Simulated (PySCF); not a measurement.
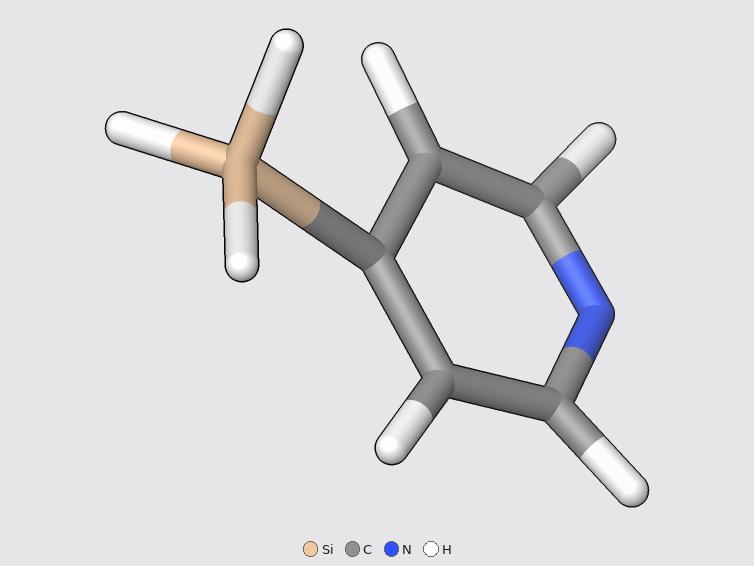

Geometry: a distorted geometry made from a computed GFN2-xTB structure, not a minimum. Method: PBE0/def2-SVPD, gas phase (PySCF 2.14.0). Excitations: vertical, linear response.

**Give the HOMO energy (Kohn–Sham orbital) at this level.**

−7.10 eV.

**What is the lowest vertical singlet excitation?**

4.20 eV.

**Give the brightest of the 5 lowest singlets at this level.**

5.56 eV.

**Estimate the mean static polarisability.**

90.6 bohr³.

Time and hardware: the TDDFT PBE0/def2-SVPD run behind this (14 atoms in its input) needed 72 s of wall time on one thread (processor not recorded).
